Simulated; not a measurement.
# Ionisation energy of 2H-WS₂ bilayer, 3R (AB)

2H-WS₂ bilayer, 3R (AB) between vacuum on both sides (RPBE-D3(BJ), 18 × 18 k-points in the plane). The curve is the electrostatic potential energy of an electron, averaged over planes parallel to the surface; zero is the valence edge.

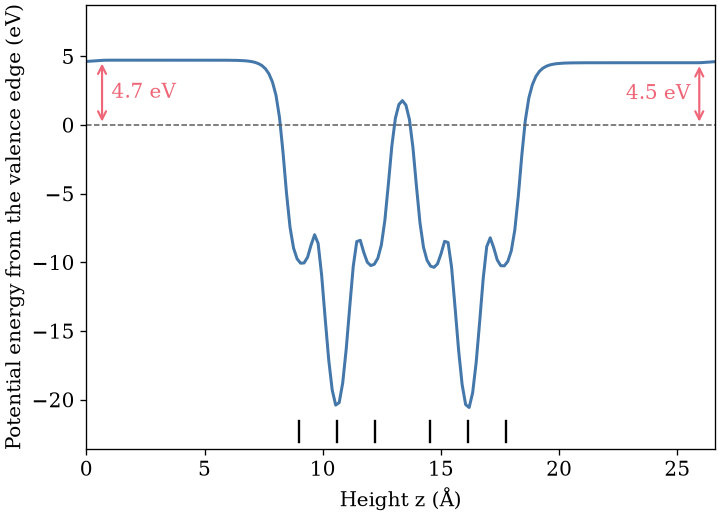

Away from the layers the potential is flat, and its height above the valence edge is the ionisation energy: 4.5 eV on the upper face and 4.7 eV on the lower one. The difference of 0.2 eV is the step that the slab's dipole makes between its two sides. The ticks at the foot mark the six atomic layers, 8.7 Å from the first to the last. Near the atoms the curve depends on how their cores are smoothed; only its flat parts count here.

Values given without a source come from calculations.

Run time: 27 s on 4 threads of Arm Neoverse V1, shared host (SCF, bands and DOS, RPBE-D3(BJ), WS2, 6 atoms, k-mesh 18×18×1, cutoff 420 eV).
